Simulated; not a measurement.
# Hf2CO2/Hf2CO2 (MXene multilayer): a band-gap study from PBE to G0W0 at the band limit, part 2 of 2

Aim: a best estimate of the quasiparticle gap of Hf2CO2/Hf2CO2 (MXene multilayer), with each correction and its cost laid out.

Density functionals, hybrids, G0W0, plane waves, PAW. Known limits of the many-body steps: not at the basis limit; coarse mesh for a sheet; no spin-orbit coupling.

So far. Step 3 (PBE bands): The gap is indirect, with the least direct gap 1.22 eV higher.

### Step 4. PBE+SOC

The many-body steps leave out spin-orbit coupling, so its effect is taken from a two-component run, with twice the bands.

This step: DFT, PBE with spin-orbit coupling, plane waves, PAW; PAW set soft_1.

Input file input.yaml:

```yaml
crystal:
  lattice:
    - [3.2974351073, 0.0, 0.0]
    - [-1.6487175537, 2.8556625703, 0.0]
    - [0.0, 0.0, 44.8]
  atoms:
    - { symbol: C, position: [0.0, 0.0, 0.430703931] }
    - { symbol: Hf, position: [0.3333333333, 0.6666666667, 0.4613417493] }
    - { symbol: Hf, position: [0.6666666667, 0.3333333333, 0.4001300742] }
    - { symbol: O, position: [0.6666666667, 0.3333333333, 0.4807857676] }
    - { symbol: O, position: [0.3333333333, 0.6666666667, 0.3795769076] }
    - { symbol: C, position: [0.0, 0.0, 0.569296069] }
    - { symbol: Hf, position: [0.3333333333, 0.6666666667, 0.5998699258] }
    - { symbol: Hf, position: [0.6666666667, 0.3333333333, 0.5386582507] }
    - { symbol: O, position: [0.6666666667, 0.3333333333, 0.6204230924] }
    - { symbol: O, position: [0.3333333333, 0.6666666667, 0.5192142324] }
  periodic: [true, true, false]
kpoints:
  mp_grid: { grid: [6, 6, 1] }
  band_path:
    path: [[0.0, 0.0, 0.0], [0.5, 0.0, 0.0], [0.3333333333, 0.3333333333, 0.0]]
    npoints: 1
hamiltonian:
  xc: pbe
  pseudopotentials: { kind: paw_fr, paw: { folder: soft_1 } }
scf:
  occupations: { method: fermi_dirac, width: 0.02 }
  n_extra_bands: 14
magnetization:
  noncollinear: true
  spin_orbit: true
output:
  eigenvalues: true
  forces: true
  stress: true
```

On the command line:

```console
$ dft run input.yaml --threads 8 --pin off --max-ram 17510MiB --backend cpu --events-out ev --progress --plain --runs-dir out
```

Numbers of over 12 decimals in the logs are rounded to 6 here.

What it wrote:

```text
[...]
non-collinear run that drives no moment, with spin-orbit: no starting moment large enough to seed its density (crystal.atoms[].spin), no starting occupations that ask for one, no magnetisation constraint and no magnetic field, so the semilocal B_xc is pinned to zero
Crystal: 10 atoms, lattice volume = 421.853 Å³
[...]
k-point 1: bands = [... 132 lower, -6.0859, -6.0859, -5.9606, -5.9606, -3.5761, -3.5761, -3.4157, -3.4157, ... 10 higher]
  k-point 2: bands = [... 132 lower, -6.4914, -6.4914, -6.4384, -6.4384, -4.2087, -4.2087, -3.7605, -3.7605, ... 10 higher]
  k-point 6: bands = [... 132 lower, -7.5876, -7.5876, -7.5669, -7.5669, -2.9139, -2.9139, -2.7857, -2.7857, ... 10 higher]
[key lines of the parts left out:]
SCF converged after 12 iterations
Magnetization: |M| = 0.0000 μB,  M = (+0.0000, +0.0000, +0.0000) μB
Free energy (F): -65747.675907 eV
Fermi energy:    -4.900696 eV
P = ½ c Tr σ = 3.8622 N/m
```

Wall time 57 s (8 threads of Arm Neoverse V1, shared host); peak memory 5.2 GiB.

This step gave:

* gap: 0.7308 eV
* valence top at: Γ
* conduction bottom at: M
* least direct gap: 1.920 eV
* ionisation potential (top face): 5.256 eV
* electron affinity (top face): 4.525 eV

The gap stands −0.04 eV against PBE.

### Step 5. HSE06

The screened hybrid is the usual rung above semilocal functionals: a quarter of exact exchange, cut off beyond a few ångström.

This step: DFT, HSE06, plane waves, PAW; PAW set soft_1.

input.yaml, as its differences from that of step 4:

```diff
@@ -23,13 +23,8 @@
 hamiltonian:
-  xc: pbe
-  pseudopotentials: { kind: paw_fr, paw: { folder: soft_1 } }
+  xc: hse06
+  pseudopotentials: { kind: paw, paw: { folder: soft_1 } }
 scf:
-  occupations: { method: fermi_dirac, width: 0.02 }
-  n_extra_bands: 14
-magnetization:
-  noncollinear: true
-  spin_orbit: true
+  occupations: { method: fixed }
+  n_extra_bands: 7
 output:
   eigenvalues: true
-  forces: true
-  stress: true
```

What it wrote:

```text
[...]
davidson cushion auto → on  (no smearing: the cushion is to keep the highest requested band from converging to the state above it; pin scf.eigensolver.cushion to override)
Crystal: 10 atoms, lattice volume = 421.853 Å³
Basis set: ecut = 420 eV, 8393 PW (Γ)
Bands: 75, of which v1, the nominal top of the filled ones, is band 68 counted from 1 (67 counted from 0)
Symmetry: 12 space group operations
[...]
k-points: 7 of 36
[...]
k-point 0: bands = [... 64 lower, -5.9034, -5.9034, -5.8603, -5.8603, -2.7909, -2.7909, -2.6339, -2.6339, ... 3 higher]
  k-point 1: bands = [... 64 lower, -7.0977, -6.9503, -6.6770, -6.5485, -3.2400, -3.0874, -1.8706, -1.8486, ... 3 higher]
  k-point 2: bands = [... 64 lower, -7.6222, -7.3053, -7.2322, -7.1700, -3.9691, -3.5137, -1.1796, -0.9481, ... 3 higher]
  k-point 6: bands = [... 64 lower, -8.6098, -8.6098, -8.5901, -8.5685, -2.4772, -2.3287, -1.3020, -1.3020, ... 3 higher]
  the weakly bound empty levels are not read free of the cell's end (exact_exchange)
[key lines of the parts left out:]
Free energy (F): -65674.131982 eV
Fermi energy:    -5.860286 eV
```

Wall time 1.9 min (8 threads); peak memory 8 GiB; 14 min of CPU time.

This step gave:

```
gap                             : 1.538 eV
valence top at                  : Γ
conduction bottom at            : M
least direct gap                : 2.909 eV
ionisation potential (top face) : 5.860 eV
electron affinity (top face)    : 4.322 eV
```

The gap stands +0.77 eV against PBE.

### Step 6. G0W0, 6×6×1 mesh, 141 empty bands, screening to 28 eV, PAW set soft_1 files

G0W0 replaces the xc potential by the self-energy, built once from these orbitals. Only a window of levels is corrected, while the sums run over the empty bands that the input names. This step takes PAW set soft_1 files.

This step: G0W0 on PBE, plane waves, PAW; PAW set soft_1.

input.yaml, as its differences from that of step 5:

```diff
@@ -19,7 +19,4 @@
   mp_grid: { grid: [6, 6, 1] }
-  band_path:
-    path: [[0.0, 0.0, 0.0], [0.5, 0.0, 0.0], [0.3333333333, 0.3333333333, 0.0]]
-    npoints: 1
 hamiltonian:
-  xc: hse06
+  xc: pbe
   pseudopotentials: { kind: paw, paw: { folder: soft_1 } }
@@ -27,4 +24,7 @@
   occupations: { method: fixed }
-  n_extra_bands: 7
-output:
-  eigenvalues: true
+gw:
+  n_empty_bands: 141
+  ecut_chi: 28
+  qp_bands: [v3, c3]
+  qp_kpoints: band_edges
+  screening: { model: contour_deformation }
```

What it wrote:

```text
[...]
Crystal: 10 atoms, lattice volume = 421.853 Å³
Basis set: ecut = 420 eV, 8393 PW (Γ)
Bands: 82, of which v1, the nominal top of the filled ones, is band 68 counted from 1 (67 counted from 0)
Symmetry: 12 space group operations
[...]
k-points: 7 of 36
[...]
1    67     -6.0927   -18.6151     2.2906   -16.6049  0.7598    -5.8141    -5.8123  root
[...]
6    68     -7.6805   -21.8163     3.8096   -17.9364  0.7275    -7.7510    -7.7508  root
     6    69     -2.9154   -11.9164    -4.0987   -17.1401  0.7687    -1.7453    -1.7905  root
     6    70     -2.7870   -11.9075    -4.1930   -17.2544  0.7663    -1.5814    -1.6330  root
     6    71     -1.8441   -10.7949    -4.4700   -16.4443  0.7543    -0.6058    -0.6647  root
[key lines of the parts left out:]
SCF converged after 12 iterations
Free energy (F): -65673.118880 eV
Fermi energy:    -5.296302 eV
```

Run time: 67 s. Hardware: 8 threads; peak memory 2.3 GiB.

Numbers from this step:

```
bands summed                                 : 209
plane waves in the screening matrix          : 177
G0W0 gap on the mesh                         : 1.332 eV
k of the valence top                         : 0, 0, 0
k of the conduction bottom                   : 0, -0.5, 0
starting gap on the mesh                     : 0.7671 eV
least direct G0W0 gap on the computed points : 2.660 eV
```

The gap on the mesh goes from 0.77 eV to 1.33 eV, a correction of +0.57 eV. Between the two edge states, bare exchange in place of the xc potential would open the gap by 6.06 eV, and correlation takes back 5.49 eV.

### Step 7. G0W0, 6×6×1 mesh, 338 empty bands, screening to 50 eV, PAW set soft_1 files

Another rung: the empty bands reach about as high as the screening cutoff, so the two stay in balance.

input.yaml, as its differences from that of step 6:

```diff
@@ -24,5 +24,6 @@
   occupations: { method: fixed }
+  convergence: { dr2_threshold: 1.0e-10 }
 gw:
-  n_empty_bands: 141
-  ecut_chi: 28
+  n_empty_bands: 338
+  ecut_chi: 50.0
   qp_bands: [v3, c3]
```

What it wrote:

```text
[...]
Crystal: 10 atoms, lattice volume = 421.853 Å³
Basis set: ecut = 420 eV, 8393 PW (Γ)
Bands: 82, of which v1, the nominal top of the filled ones, is band 68 counted from 1 (67 counted from 0)
Symmetry: 12 space group operations
[...]
k-points: 7 of 36
[...]
SCF iter   1: F=—  HF=-65685.859891 eV  |F-HF|=—  |Δ(HF+E_count)|=         —  Δρ=9.50e-2  dr2=4.73e1  ethr=3.10e-3  ⟨swp⟩=6.1  Hψ=2757  notcnv=0  defer=80
[...]
SCF iter  16: F=-65673.118880 eV  HF=-65673.118880 eV  |F-HF|=1.38e-9  |Δ(HF+E_count)|=  1.75e-10  Δρ=1.22e-7  dr2=5.23e-11  ethr=1.00e-12  ⟨swp⟩=29.0  Hψ=6819  notcnv=0
SCF 1 converged in 16 iterations: F = -65673.118880 eV  dr2 = 5.23e-11
[...]
G₀W₀ screening: q 1/7
[... further progress lines ...]
SCF converged after 16 iterations
Free energy (F): -65673.118880 eV
[...]
Internal energy: -65673.118880 eV  (E = F + TS)
E sigma→0 (E₀):  -65673.118880 eV
Fermi energy:    -5.296165 eV
[...]
--- Band table (eV; the first three rows and the last of 7) ---
  k-point 0: bands = [... 64 lower, -5.3409, -5.3409, -5.2962, -5.2962, -3.1946, -3.1946, -3.0437, -3.0437, ... 10 higher]
  k-point 1: bands = [... 64 lower, -6.3360, -6.1836, -6.0926, -5.9617, -3.5727, -3.4130, -2.3257, -2.2976, ... 10 higher]
  k-point 2: bands = [... 64 lower, -6.8300, -6.5585, -6.5186, -6.4955, -4.2116, -3.7616, -1.7428, -1.5152, ... 10 higher]
  k-point 6: bands = [... 64 lower, -7.7342, -7.7116, -7.6804, -7.6804, -2.9152, -2.7868, -1.8439, -1.8439, ... 10 higher]
  ° read free of the cell's end (the report's vacuum.weakly_bound_levels)
[...]
bands read: the sum over 406 bands ends inside a degenerate multiplet in 1 slot, whose members it reads at an even weight; the widest, k=0: bands 406 to 407 (counted from 1) at 1/2 each
[...]
0    66     -5.3409   -19.5776     2.1622   -17.5099  0.7529    -5.2465    -5.2463  root
     0    67     -5.2962   -19.6904     2.1841   -17.6075  0.7531    -5.1953    -5.1950  root
     0    68     -5.2962   -19.6904     2.1841   -17.6075  0.7531    -5.1953    -5.1950  root
     0    69     -3.1946   -11.5328    -4.2949   -16.6871  0.7685    -2.3131    -2.3353  root
     0    70     -3.1946   -11.5328    -4.2949   -16.6871  0.7685    -2.3131    -2.3353  root
     0    71     -3.0437   -11.7157    -4.3153   -16.9138  0.7657    -2.1361    -2.1609  root
     1    66     -6.1836   -21.5011     3.0911   -18.3645  0.7441    -6.2291    -6.2291  root
     1    67     -6.0926   -18.6151     2.0280   -16.6049  0.7500    -6.0749    -6.0749  root
     1    68     -5.9617   -18.8938     2.0656   -16.8661  0.7511    -5.9238    -5.9237  root
     1    69     -3.5727   -11.6959    -3.9642   -16.4451  0.7686    -2.7703    -2.7877  root
     1    70     -3.4130   -11.9902    -3.8752   -16.6640  0.7662    -2.5959    -2.6144  root
     1    71     -2.3257   -11.9436    -4.4993   -17.3636  0.7564    -1.3754    -1.4050  root
     2    66     -6.5585   -18.8013     2.3495   -16.4168  0.7448    -6.5935    -6.5935  root
     2    67     -6.5186   -20.8917     3.0007   -17.8303  0.7428    -6.5794    -6.5792  root
     2    68     -6.4955   -18.9459     2.3643   -16.5534  0.7456    -6.5237    -6.5237  root
     2    69     -4.2116   -12.1800    -3.4670   -16.3755  0.7702    -3.4698    -3.4831  root
     2    70     -3.7616   -12.9300    -3.3702   -17.0960  0.7626    -2.9478    -2.9658  root
     2    71     -1.7428   -11.0946    -4.8035   -16.8193  0.7466    -0.8000    -0.8216  root
     3    66     -6.6379   -21.1429     3.1424   -17.9337  0.7406    -6.7049    -6.7047  root
     3    67     -6.5212   -19.2923     2.5273   -16.7251  0.7444    -6.5612    -6.5612  root
     3    68     -6.5147   -19.5045     2.5807   -16.8828  0.7445    -6.5557    -6.5556  root
     3    69     -4.5290   -12.2759    -3.2819   -16.2527  0.7712    -3.8227    -3.8342  root
     3    70     -3.9198   -13.1025    -3.2453   -17.1378  0.7618    -3.1120    -3.1299  root
     3    71     -1.8029   -11.1603    -4.8299   -16.9237  0.7431    -0.8526    -0.8693  root
[...]
4    70     -3.2616   -12.0121    -3.9953   -16.8511  0.7636    -2.3961    -2.4180  root
     4    71     -2.3409   -12.3869    -4.1287   -17.4241  0.7515    -1.4046    -1.4324  root
     6    66     -7.7116   -18.6856     2.9490   -15.6109  0.7252    -7.8377    -7.8373  root
     6    67     -7.6804   -21.8164     3.7297   -17.9364  0.7161    -7.8312    -7.8306  root
     6    68     -7.6804   -21.8164     3.7297   -17.9364  0.7161    -7.8312    -7.8306  root
     6    69     -2.9152   -11.9164    -4.3207   -17.1401  0.7616    -1.9858    -2.0122  root
     6    70     -2.7868   -11.9074    -4.4296   -17.2544  0.7593    -1.8394    -1.8693  root
     6    71     -1.8439   -10.7949    -4.7622   -16.4443  0.7481    -0.9267    -0.9566  root
```

It took 2.8 min on 8 threads; peak memory 4.6 GiB.

Numbers from this step:

* bands summed: 406
* plane waves in the screening matrix: 297
* q-points in the mesh: 36
* G0W0 gap on the mesh: 1.361 eV
* k of the valence top: 0, 0, 0
* k of the conduction bottom: 0, -0.5, 0
* starting gap on the mesh: 0.7671 eV
* Z at the valence top: 0.7531
* Z at the conduction bottom: 0.7712
* least direct G0W0 gap on the computed points: 2.721 eV

Against the run with 6×6×1 mesh, 141 empty bands, screening to 28 eV, PAW set soft_1 files, the gap moves by +0.03 eV.

Limits: finite bands, cutoff and mesh; coarse mesh for a sheet; no spin-orbit coupling. v1 is the top filled band, c1 the lowest empty one. The levels before and after the correction (eV, zero at the valence-band top of each column):

|  | conduction bottom | valence top |
| --- | --- | --- |
| Kohn-Sham | 0.77 | 0.00 |
| G0W0 | 1.36 | 0.00 |

|  | level | occupation | energy (eV) |
| --- | --- | --- | --- |
| Kohn-Sham | Γ v3 | 2 | -0.045 |
| Kohn-Sham | Γ v2-v1 | 2 | 0.000 |
| Kohn-Sham | Γ c1-c2 | 0 | 2.102 |
| Kohn-Sham | Γ c3 | 0 | 2.252 |
| Kohn-Sham | (0 -0.5 0) v3 | 2 | -1.342 |
| Kohn-Sham | (0 -0.5 0) v2 | 2 | -1.225 |
| Kohn-Sham | (0 -0.5 0) v1 | 2 | -1.219 |
| Kohn-Sham | (0 -0.5 0) c1 | 0 | 0.767 |
| Kohn-Sham | (0 -0.5 0) c2 | 0 | 1.376 |
| Kohn-Sham | (0 -0.5 0) c3 | 0 | 3.493 |
| G0W0 | Γ v3 | 2 | -0.051 |
| G0W0 | Γ v2-v1 | 2 | 0.000 |
| G0W0 | Γ c1-c2 | 0 | 2.860 |
| G0W0 | Γ c3 | 0 | 3.034 |
| G0W0 | (0 -0.5 0) v3 | 2 | -1.510 |
| G0W0 | (0 -0.5 0) v2 | 2 | -1.366 |
| G0W0 | (0 -0.5 0) v1 | 2 | -1.361 |
| G0W0 | (0 -0.5 0) c1 | 0 | 1.361 |
| G0W0 | (0 -0.5 0) c2 | 0 | 2.065 |
| G0W0 | (0 -0.5 0) c3 | 0 | 4.326 |

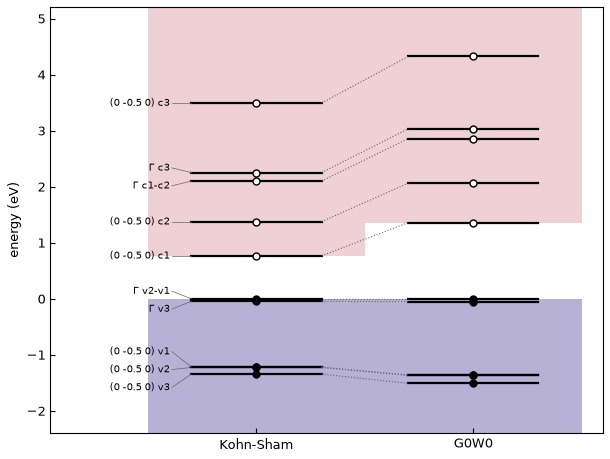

Levels before and after the correction. Shaded: valence and conduction bands. Filled marks are occupied levels, open marks empty ones.

How the two edges are built up, in eV (the quasiparticle level is the starting level plus Σx plus Σc less Vxc):

| run | edge | start | Σx | Σc | Vxc | Z | QP |
| --- | --- | --- | --- | --- | --- | --- | --- |
| 209 bands | valence top | -5.30 | -19.69 | 2.41 | -17.61 | 0.76 | -4.97 |
| 209 bands | conduction bottom | -4.53 | -12.28 | -3.09 | -16.25 | 0.78 | -3.64 |
| 406 bands | valence top | -5.30 | -19.69 | 2.18 | -17.61 | 0.75 | -5.20 |
| 406 bands | conduction bottom | -4.53 | -12.28 | -3.28 | -16.25 | 0.77 | -3.83 |

### Step 8. The ladder

Times are wall times on 8 threads of Arm Neoverse V1, shared host, good to a factor of about two. G0W0 rows are gaps on the mesh, lowered by the amount that the mesh misses the start's edges, a rough step that assumes the same correction there.

| level | gap (eV) | least direct gap (eV) | time |
| --- | --- | --- | --- |
| PBE | 0.77 | 1.99 | 9.4 s |
| PBE+SOC | 0.73 | 1.92 | 57 s |
| HSE06 | 1.54 | 2.91 | 1.9 min |
| G0W0@PBE (141 empty bands) | 1.33 | - | 67 s |
| G0W0@PBE (338 empty bands) | 1.36 | - | 2.8 min |

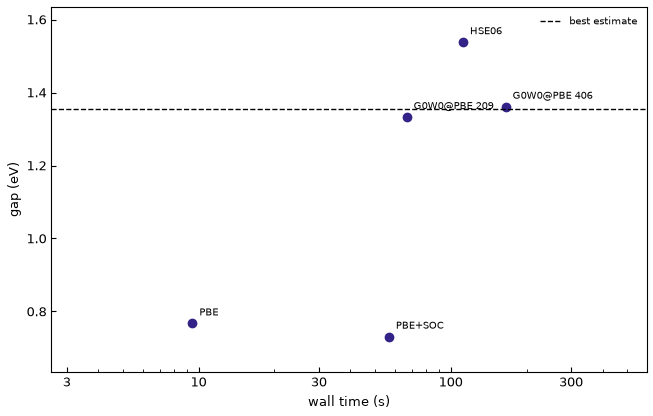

Result against wall time.

### Step 9. Adding up the best estimate

| term | eV | running total (eV) |
| --- | --- | --- |
| G0W0 on the mesh, top rung | 1.361 | 1.361 |
| to the limit, by a line in one over the bands through the two top rungs | +0.030 | 1.391 |
| spin-orbit change, from PBE | −0.036 | 1.354 |

### Step 10. Results

| Item | Value |
| --- | --- |
| PBE gap | 0.77 eV, indirect |
| HSE06 | 1.54 eV |
| G0W0, top rung on the mesh | 1.36 eV |
| best estimate, G0W0@PBE with spin-orbit change | 1.35 eV |
| GW settings of the top rung | 6×6×1 mesh, 338 empty bands, screening to 50 eV, PAW set soft_1 files |
| known limits | one-shot GW, static lattice; one k mesh, untested; coarse mesh for a sheet |

What this shows: The best estimate for G0W0@PBE is 1.35 eV, indirect by PBE+SOC, against 0.73 eV at the start (both with spin-orbit coupling). The limit rests on the two highest rungs, unchecked by another pair. Among the functionals HSE06 comes nearest: +0.15 eV from the estimate without its spin-orbit term (1.39 eV). All runs took 8.3 min, 47 % of it in G0W0. The mesh in the plane is coarse for a sheet; gap and any exciton binding can still move on denser ones.

[Paths, hosts, dates, memory and timing lines, banners, echoed tables and standing remarks are left out of the program output.]

[Logs are printed without paths, hosts, clocks, repeated set-up lines and the standing remarks that a program may print on its own settings, such as how far it seeks lower states.]

[Runs of the session that timed out or met a known fault of the program may be left out.]

[Cells called generated may have been cut or substituted from an entry of the Crystallography Open Database or the Materials Project.]

[Hosts, paths, dates, database ids (printed as entryN), source tags and the programs' standing remarks are cut or masked in the printed files.]
